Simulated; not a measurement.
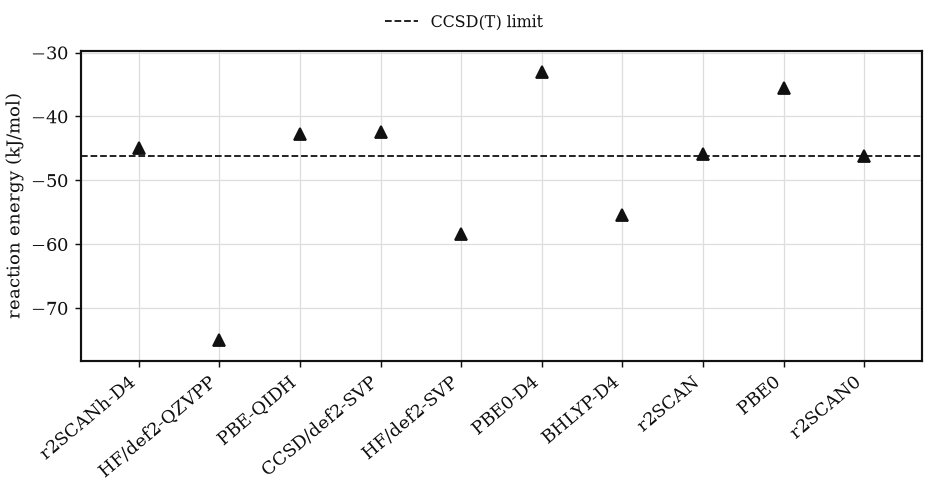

Electronic reaction energy of SnSi₃H₁₀ ([SiH3][SnH]([SiH3])[SiH3]) + CHF₃O (OC(F)(F)F) → CH₃F₃OSi (FC(F)(F)O[SiH3]) + SnSi₂H₈ ([SiH3][SnH2][SiH3]) (SMILES in brackets) at several levels (functionals in def2-TZVPP unless a basis is named), isolated molecules at PBE0-D4 triple-zeta geometries, minima by their frequencies, no zero-point or thermal terms. The line is frozen-core CCSD(T) at the basis limit (MP2 extrapolated from triple and quadruple zeta, plus CCSD(T) less MP2 in a smaller set). PBE-QIDH holds a correlation term that converges slowly with the basis, so part of the distance to the limit is basis error. No dispersion term is added to PBE-QIDH, r2SCAN, PBE0 and r2SCAN0. The distance of CCSD/def2-SVP and HF/def2-SVP to the limit includes basis error. Core potentials past Kr.

> What do zero-point energy and temperature add?

Zero-point change −6.6 kJ/mol; at 298.15 K and 1 bar the CCSD(T) limit plus thermal terms gives an enthalpy of reaction of −54.7 and a free energy of −53.1 kJ/mol (harmonic PBE0-D4 modes, ideal gas).

> Give the values.

```
        level  kJ/mol  less CCSD(T) limit
   r2SCANh-D4   −44.9                 1.4
HF/def2-QZVPP   −75.0               −28.7
     PBE-QIDH   −42.7                 3.6
CCSD/def2-SVP   −42.4                 3.9
  HF/def2-SVP   −58.4               −12.1
      PBE0-D4   −33.1                13.2
     BHLYP-D4   −55.4                −9.1
       r2SCAN   −45.9                 0.4
         PBE0   −35.6                10.6
      r2SCAN0   −46.1                 0.1
CCSD(T) limit   −46.3                 0.0
```

Known limits of this run: outer-core shells are correlated without core-valence functions, which makes the correlated values less sure; spin-orbit coupling is left out, and with Sn it can shift these values.
